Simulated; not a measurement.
**C2HGeO (SMILES O=C=[C]=[GeH]) (doublet): density, localisation and related maps**

Input

```
crystal:
  periodic: [false, false, false]
  atoms:
    - {symbol: C, position_ang: [-0.622449, 2.221976, -1.770317]}
    - {symbol: C, position_ang: [-0.815903, 1.509166, -0.700249]}
    - {symbol: Ge, position_ang: [-0.430514, 0.352806, 0.646751]}
    - {symbol: O, position_ang: [-0.504781, 2.884318, -2.730089]}
    - {symbol: H, position_ang: [-1.809794, 0.332486, 1.441336]}
basis:
  gaussian:
    orbitals: def2-TZVPD
magnetization:
  spin_polarized: true
  initial_magnetization: 1
hamiltonian:
  xc: pbe0
output: {forces: true, orbitals: {seedname: orbitals}}
```

Command:

```sh
dft run input.yaml --threads 1 --pin off --max-ram 2610MiB --events-out events.jsonl --progress --plain --runs-dir runs
```

Geometry: B3LYP-D3(BJ)/def2-SVP.

Theory: isolated molecule in a Gaussian basis; Kohn-Sham density functional theory, functional PBE0.

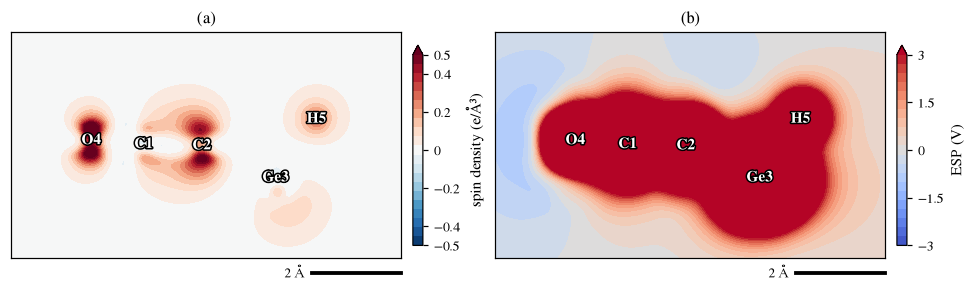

Figure 1. (a) spin density; (b) molecular electrostatic potential on the molecular plane.

**Interpret the plot.**

The plane passes through C, Ge, O and H nuclei.
The unpaired spin (1 electron) lies mostly on C2 (about 0.3), Ge3 (about 0.2), O4 (about 0.2), C1 (about 0.1) and H5 (about 0.1), in electrons by Hirshfeld's partition.
In this plane, outside the dense part of the molecule, the potential is most negative (−0.9 V) near O4.

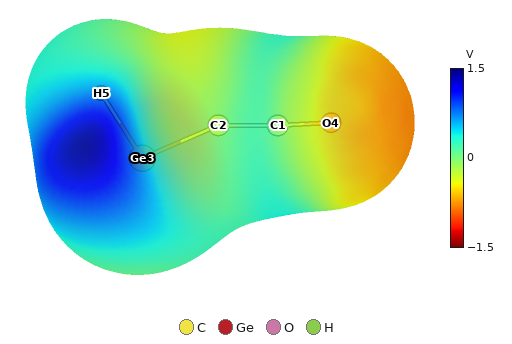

Figure 2. The molecular electrostatic potential painted on the density surface at 0.001 e/bohr³, seen at a tilt; red is negative and blue positive.

**Where is the surface potential most negative and most positive?**

The most negative region (about −0.8 V) lies over O4, the most positive (about +1.4 V) over Ge3.

**What dipole moment does the calculation give?**

Its dipole moment is 2.20 D.

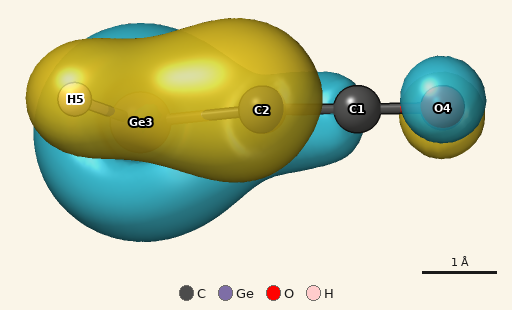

Figure 3. The HOMO−1 (β) at ±0.1 Å⁻³ᐟ² (yellow and cyan are the two phases), seen from one side.

**Where does this orbital lie, and at what energy?**

Its weight (Hirshfeld) is mainly on Ge3 (about 55 %), C2 (about 25 %), H5 (about 5 %) and O4 (about 5 %); it is symmetric in the molecular plane (an in-plane orbital: σ, lone-pair or in-plane π type). Its energy is −7.66 eV.

Time and hardware: the run behind this (5 atoms in its input) took 19 s of wall time on one thread of Arm Neoverse V1. The host was shared with other jobs. The program was a development build.
